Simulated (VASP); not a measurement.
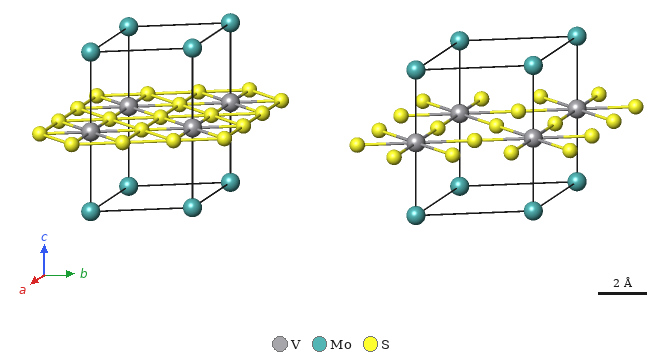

Two geometries of a crystal of VMoS$_{3}$ (a generated structure, set up in P6/mmm), drawn at one scale. One is the start of a relaxation, the other its converged end. A ball-and-stick model of the cell of the calculation, seen slightly off an axis.

The calculation used Kohn-Sham DFT of a periodic cell, PBE, VASP PAW PBE potentials, recommended (VASP). (plane-wave cutoff 520 eV; k-point mesh 4 × 4 × 2; occupations gaussian; smearing width 0.15 eV; collinear spin)

**Which of the two is the end point?**

The right one is the relaxed one. The run lets cell and atoms move. No atom moves by more than 0.005 Å relative to the cell. The volume changes by +21.3 %, with a = b 4.365 → 5.034 Å (+15.3 %), c 7.023 → 6.405 Å (−8.8 %). Among the contacts that change: S–V 2.183 → 2.517 Å, S–S 2.183 → 2.517 Å. The space group stays P6/mmm (No. 191). After 7 geometry steps the energy has fallen by 1117 meV per atom. All forces vanish by symmetry, so only the cell relaxes. Pressure: 22.61 GPa at the start and −0.12 GPa at the end. The volume changes by over a tenth within one run on a fixed set of plane waves, so the end point should be relaxed again from the new cell. It ran on 1 thread of Intel(R) Xeon(R) Platinum 8375C CPU @ 2.90GHz (Ice Lake), on a shared host.

Limits of the set-up: layers or molecules are held without a dispersion correction, so their spacing is unreliable; only the magnetic order of this start and cell was tried (total moment 4.0 μB per cell).

The PBE cell relaxation behind this (5 atoms in its input) took 6.6 min (wall time) on one MPI rank of Intel Xeon Platinum 8375C (Ice Lake). The command was `mpirun -np 1 vasp_std > vasp.out`. The machine was shared with other jobs.
